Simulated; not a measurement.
# The crystal structure of SnO

SnO in the tetragonal space group P4/mmm; a = 3.232 Å and c = 2.981 Å. This is the relaxed structure, by PBEsol.

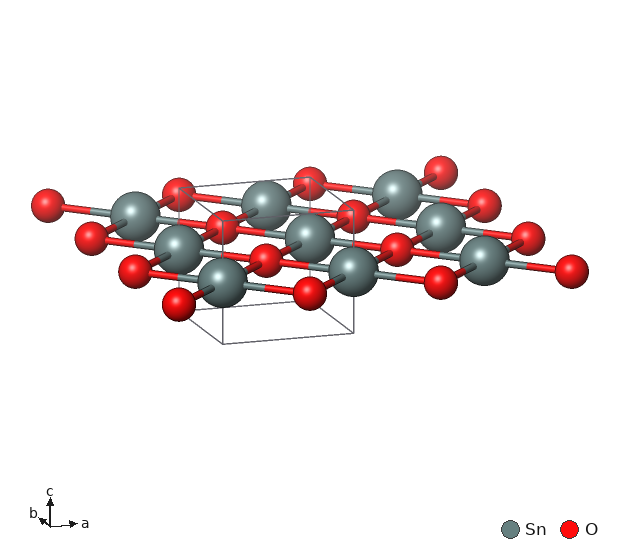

Thin lines mark the conventional cell. Atoms beyond the cell are drawn where they complete the neighbours of those inside.

Around each Sn lie four O, in a flat square, 2.29 Å away. Each O is bound to four Sn. The bonds drawn link the atoms into layers; none run from one layer to the next.

The conventional cell holds 1 formula unit in 31.1 Å³, which makes a density of 7.18 g/cm³. This arrangement was built for the calculation; it isn't taken from a measured crystal.

Cost of the run (cell relaxation, PBEsol, SnO, 2 atoms, k-mesh 12×12×12, cutoff 420 eV): 2.4 s of wall time on 4 threads of Arm Neoverse V2, shared host.
